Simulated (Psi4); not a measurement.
Polarizability calculation of CH₃FSb

The run: polarizability calculation of CH₃FSb, multiplicity 2, SMILES [CH3][Sb][F]. Method and program: LC-BOP/def2-SVP, UKS, core potentials def2 (Psi4 1.11).

The geometry comes from this level: PBE0-D4/def2-TZVP.

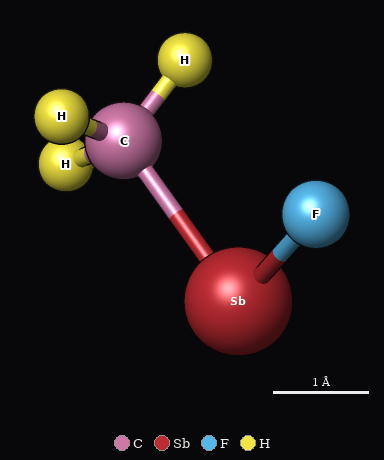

The structure (ball-and-stick view, seen at a tilt). Sticks mark near contacts. Bond lengths as drawn: C–H 1.09 Å, C–Sb 2.14 Å and F–Sb 1.93 Å.

### The input (job.inp)
```
memory 1.6 GB

molecule m {
  0 2
  C
  Sb 1 R2
  F 2 R3 1 A3
  H 1 R4 2 A4 3 D4
  H 1 R5 4 A5 2 D5
  H 1 R6 5 A6 4 D6

  R2 = 2.143473
  R3 = 1.927232
  A3 = 93.17154
  R4 = 1.09194
  A4 = 109.60999
  D4 = 179.80685
  R5 = 1.090621
  A5 = 109.44094
  D5 = 120.04447
  R6 = 1.090758
  A6 = 109.40934
  D6 = -119.89661
}

set {
  basis              def2-SVP
  reference          uks
  e_convergence      1e-07
  guess              sadno
  dft_nuclear_scheme becke
  maxiter            100
}

E = properties("lc-bop", properties=['dipole_polarizabilities'])
```

Machine: 1 thread of Intel Xeon @ 2.50GHz (Skylake/Cascade Lake), 128 GiB of memory available, shared host.

Launch command:
```bash
psi4 -i job.inp -o job.out -n 1
```

### What the program printed
```
Psi4 1.11 release

   => Loading Basis Set <=

    Name: DEF2-SVP
    Role: ORBITAL
    Keyword: BASIS

    !!!  WARNING: ECP capability is in beta. Please check occupations closely.  !!!

         ---------------------------------------------------------
                                   SCF
                              UKS Reference
                        1 Threads,   1525 MiB Core
         ---------------------------------------------------------

  ==> Geometry <==

    Molecular point group: c1
    Full point group: C1

    Geometry (in Angstrom), charge = 0, multiplicity = 2:

       Center              X                  Y                   Z               Mass
    ------------   -----------------  -----------------  -----------------  -----------------
         C            0.000000644155     0.235979245617    -1.941578073780    12.000000000000
         SB           0.000000644155     0.235979245617     0.201894926220   120.903812000000
         F            0.000000644155    -1.688300945539     0.308520100311    18.998403162730
         H           -0.003466887636     1.264579734011    -2.308050412569     1.007825032230
         H           -0.888514212495    -0.281773830774    -2.304796007041     1.007825032230
         H            0.891884011315    -0.275857072623    -2.305337138654     1.007825032230

  Running in c1 symmetry.

  Rotational constants: A =      0.30233  B =      0.21390  C =      0.12832 [cm^-1]
  Rotational constants: A =   9063.62855  B =   6412.69743  C =   3846.88777 [MHz]
  Nuclear repulsion =  127.929902268979205

  Charge       = 0
  Multiplicity = 2
  Electrons    = 41
  Nalpha       = 21
  Nbeta        = 20

  ==> Algorithm <==

  SCF Algorithm Type is DF.
  DIIS enabled.
  MOM disabled.
  Fractional occupation disabled.
  Guess Type is SADNO.
  Energy threshold   = 1.00e-07
  Density threshold  = 1.00e-06
  Integral threshold = 1.00e-12

  ==> Primary Basis <==

  Basis Set: DEF2-SVP
    Blend: DEF2-SVP
    Number of shells: 31
    Number of basis functions: 69
    Number of Cartesian functions: 73
    Spherical Harmonics?: true
    Max angular momentum: 2

  Core potential: DEF2-SVP
    Number of shells: 4
    Number of ECP primitives: 18
    Number of ECP core electrons: 28
    Max angular momentum: 3

  ==> DFT Potential <==

   => LibXC <=

    Version 7.1.2

   => Composite Functional: LC-BOP <=

    LC-BOP GGA Exchange-Correlation Functional

    Deriv               =              1
    GGA                 =           TRUE
    Meta                =          FALSE

    Exchange Hybrid     =          FALSE
    MP2 Hybrid          =          FALSE

   => Exchange Functionals <=

    1.0000   Short-range recipe for B88 functional - erf [omega = 0.4700]

   => Exact (HF) Exchange <=

    1.0000            HF,LR [omega = 0.4700]

   => Correlation Functionals <=

    1.0000   one-parameter progressive functional (B88 version)

   => LibXC Density Thresholds  <==

    XC_HYB_GGA_XC_LC_BOP:  1.00E-14

   => Molecular Quadrature <=

    Radial Scheme          =       TREUTLER
    Pruning Scheme         =           NONE
    Nuclear Scheme         =          BECKE

    Blocking Scheme        =         OCTREE
    BS radius alpha        =              1
    Pruning alpha          =              1
    Radial Points          =             75
    Spherical Points       =            302
    Total Points           =         128647
    Total Blocks           =           1028
    Max Points             =            256
    Max Functions          =             69
    Weights Tolerance      =       1.00E-15

   => Loading Basis Set <=

    Name: (DEF2-SVP AUX)
    Role: JKFIT
    Keyword: DF_BASIS_SCF

  ==> Integral Setup <==

  DFHelper Memory: AOs need 0.047 GiB; user supplied 0.905 GiB.
  SCF_SUBTYPE=INCORE selected. In-core MEM_DF algorithm will be used.
  Using in-core AOs.

  ==> MemDFJK: Density-Fitted J/K Matrices <==

    J tasked:                   Yes
    K tasked:                    No
    wK tasked:                  Yes
    Omega:                4.700E-01
    Memory [MiB]:               927
    Algorithm:                 Core
    Schwarz Cutoff:           1E-12
    Mask sparsity (%):       0.4621
    Fitting Condition:        1E-10

   => Auxiliary Basis Set <=

  Basis Set: (DEF2-SVP AUX)
    Blend: DEF2-UNIVERSAL-JKFIT
    Number of shells: 114
    Number of basis functions: 424
    Number of Cartesian functions: 551
    Spherical Harmonics?: true
    Max angular momentum: 5

  Cached 100.0% of DFT collocation blocks in 0.212 [GiB].

  Minimum eigenvalue in the overlap matrix is 1.3281891032E-02.
  Reciprocal condition number of the overlap matrix is 2.6275846316E-03.
    Using symmetric orthogonalization.

  ==> Pre-Iterations <==

   -------------------------------------------------------
    Irrep   Nso     Nmo     Nalpha   Nbeta   Ndocc  Nsocc
   -------------------------------------------------------
     A         69      69      21      20      20       1
   -------------------------------------------------------
    Total      69      69      21      20      20       1
   -------------------------------------------------------

  ==> Iterations <==

                           Total Energy        Delta E     RMS |[F,P]|

   @DF-UKS iter   1:  -377.85033320925731   -3.77850e+02   1.99514e-02 ADIIS/DIIS
   @DF-UKS iter   2:  -379.14328611207645   -1.29295e+00   8.57076e-03 ADIIS/DIIS
   @DF-UKS iter   3:  -379.30455358856682   -1.61267e-01   4.96495e-03 ADIIS/DIIS
   @DF-UKS iter   4:  -379.36047846397321   -5.59249e-02   1.27848e-03 ADIIS/DIIS
   @DF-UKS iter   5:  -379.36506930591162   -4.59084e-03   5.89879e-04 ADIIS/DIIS
   @DF-UKS iter   6:  -379.36642027202186   -1.35097e-03   1.20967e-04 ADIIS/DIIS
   @DF-UKS iter   7:  -379.36652871892881   -1.08447e-04   3.80263e-05 DIIS
   @DF-UKS iter   8:  -379.36655223129952   -2.35124e-05   1.67134e-05 DIIS
   @DF-UKS iter   9:  -379.36655842309591   -6.19180e-06   6.40508e-06 DIIS
   @DF-UKS iter  10:  -379.36655938114285   -9.58047e-07   1.84075e-06 DIIS
   @DF-UKS iter  11:  -379.36655943859535   -5.74525e-08   7.05889e-07 DIIS
  Energy and wave function converged.

  ==> Post-Iterations <==

   Electrons on quadrature grid:
      Nalpha   =   21.0000116726 ; deviation = 1.167e-05
      Nbeta    =   20.0000113226 ; deviation = 1.132e-05
      Ntotal   =   41.0000229952 ; deviation = 2.300e-05

   @Spin Contamination Metric:   4.538713630E-03
   @S^2 Expected:                7.500000000E-01
   @S^2 Observed:                7.545387136E-01
   @S   Expected:                5.000000000E-01
   @S   Observed:                5.000000000E-01

    Orbital Energies [Eh]
    ---------------------

    Alpha Occupied:

       1A    -24.451202     2A    -10.152029     3A     -5.778514
       4A     -4.047609     5A     -4.042437     6A     -4.038077
       7A     -1.458186     8A     -1.449050     9A     -1.446846
      10A     -1.442185    11A     -1.441558    12A     -1.223125
      13A     -0.867394    14A     -0.691516    15A     -0.552935
      16A     -0.552710    17A     -0.518576    18A     -0.515246
      19A     -0.498968    20A     -0.387869    21A     -0.304195

    Alpha Virtual:

      22A      0.053864    23A      0.116728    24A      0.182916
      25A      0.221157    26A      0.224485    27A      0.305164
      28A      0.376388    29A      0.391172    30A      0.421323
      31A      0.422575    32A      0.465363    33A      0.486647
      34A      0.568523    35A      0.614364    36A      0.669420
      37A      0.693968    38A      0.780133    39A      0.797431
      40A      0.804045    41A      0.805989    42A      0.999634
      43A      1.342847    44A      1.344194    45A      1.398590
      46A      1.409808    47A      1.429950    48A      1.666934
      49A      1.796726    50A      1.869939    51A      1.876432
      52A      1.909396    53A      2.094348    54A      2.098670
      55A      2.331867    56A      2.567709    57A      2.573233
      58A      2.834563    59A      3.048862    60A      3.050422
      61A      3.273455    62A      3.277454    63A      3.281856
      64A      3.293261    65A      3.388617    66A     18.168638
      67A     18.623044    68A     18.838529    69A     54.461323

    Beta Occupied:

       1A    -24.449215     2A    -10.152256     3A     -5.776379
       4A     -4.046618     5A     -4.037383     6A     -4.037122
       7A     -1.455805     8A     -1.445119     9A     -1.443517
      10A     -1.437238    11A     -1.435921    12A     -1.218887
      13A     -0.863451    14A     -0.663416    15A     -0.551342
      16A     -0.544854    17A     -0.515221    18A     -0.498421
      19A     -0.492209    20A     -0.378643

    Beta Virtual:

      21A     -0.013651    22A      0.061494    23A      0.126968
      24A      0.185171    25A      0.221375    26A      0.225940
      27A      0.318164    28A      0.393848    29A      0.401334
      30A      0.425009    31A      0.448735    32A      0.467747
      33A      0.519542    34A      0.592328    35A      0.615084
      36A      0.677862    37A      0.699773    38A      0.780582
      39A      0.799510    40A      0.805371    41A      0.808091
      42A      1.002005    43A      1.343465    44A      1.347723
      45A      1.400287    46A      1.415626    47A      1.431430
      48A      1.668129    49A      1.799660    50A      1.871492
      51A      1.877568    52A      1.910518    53A      2.095549
      54A      2.098919    55A      2.332427    56A      2.568020
      57A      2.573527    58A      2.835513    59A      3.049922
      60A      3.050604    61A      3.278076    62A      3.282152
      63A      3.286859    64A      3.294309    65A      3.391145
      66A     18.176141    67A     18.624588    68A     18.840326
      69A     54.462802

    Final Occupation by Irrep:
              A
    DOCC [    20 ]
    SOCC [     1 ]
    NA   [    21 ]
    NB   [    20 ]

  @DF-UKS Final Energy:  -379.36655943859535

   => Energetics <=

    Nuclear Repulsion Energy =            127.9299022689792054
    One-Electron Energy =                -867.3734661342671188
    Two-Electron Energy =                 386.4053248948068813
    DFT Exchange-Correlation Energy =     -26.3283204681142990
    Empirical Dispersion Energy =           0.0000000000000000
    VV10 Nonlocal Energy =                  0.0000000000000000
    Total Energy =                       -379.3665594385953455

  UHF NO Occupations:
  HONO-2 :   19  A 1.9998718
  HONO-1 :   20  A 1.9980386
  HONO-0 :   21  A 1.0000000
  LUNO+0 :   22  A 0.0019614
  LUNO+1 :   23  A 0.0001282
  LUNO+2 :   24  A 0.0001130
  LUNO+3 :   25  A 0.0000357

Computation Completed

Properties will be evaluated at   0.000000,   0.000000,   0.000000 [a0]

Properties computed using the LC-BOP density matrix

 Multipole Moments:

 ------------------------------------------------------------------------------------
     Multipole            Electronic (a.u.)      Nuclear  (a.u.)        Total (a.u.)
 ------------------------------------------------------------------------------------

 L = 1.  Multiply by 2.5417464519 to convert [e a0] to [Debye]
 Dipole X            :          0.0001447           -0.0001372            0.0000075
 Dipole Y            :         15.4472927          -14.4457497            1.0015430
 Dipole Z            :         20.7338350          -21.0655099           -0.3316750
 Magnitude           :                                                    1.0550340

 ------------------------------------------------------------------------------------

         ---------------------------------------------------------
                       CPSCF Linear Response Solver
         ---------------------------------------------------------

   ==> Requested Responses <==

    Dipole polarizabilities

   ==> Coupled-Perturbed UKS Solver <==

    Maxiter             =         100
    Convergence         =   1.000E-06
    Number of equations =           6
   -----------------------------------------------------
     Iter   Residual RMS      Max RMS  Remain  Time [s]
   -----------------------------------------------------
    Guess      2.147e+00    2.264e+00       3         1
        1      8.826e-01    1.225e+00       3         3
        2      2.463e-01    3.019e-01       3         5
        3      7.941e-02    1.067e-01       3         7
        4      2.649e-02    3.823e-02       3         9
        5      8.683e-03    1.161e-02       3        10
        6      3.062e-03    3.773e-03       3        12
        7      8.642e-04    1.004e-03       3        14
        8      2.658e-04    3.392e-04       3        15
        9      1.070e-04    1.338e-04       3        17
       10      4.773e-05    6.582e-05       3        18
       11      1.794e-05    3.081e-05       3        20
       12      7.916e-06    1.264e-05       3        22
       13      2.373e-06    2.858e-06       3        23
       14      9.349e-07    1.603e-06       1        25
       15      5.226e-07    3.666e-07       0        26
   -----------------------------------------------------

    Solver has converged.

   ==> Response Properties <==

    => Dipole polarizabilities <=

              X          Y          Z
    ----- ---------- ---------- ----------
      X     34.43859   -0.00144   -0.00107
      Y     -0.00144   38.21252   -1.62803
      Z     -0.00107   -1.62802   51.32969

	total time  =         33 seconds =       0.55 minutes

    Psi4 run time: 0:00:33.40
```

### Results in brief

```csv
quantity,value
outcome,converged
total energy,−379.366559 hartree
basis functions,69
⟨S²⟩,0.755
dipole moment,2.68 D
wall time,35 s
peak memory,0.47 GiB
```

Settings chosen away from the usual ones: e_convergence set to 1e-07; guess set to sadno; dft_nuclear_scheme set to becke.
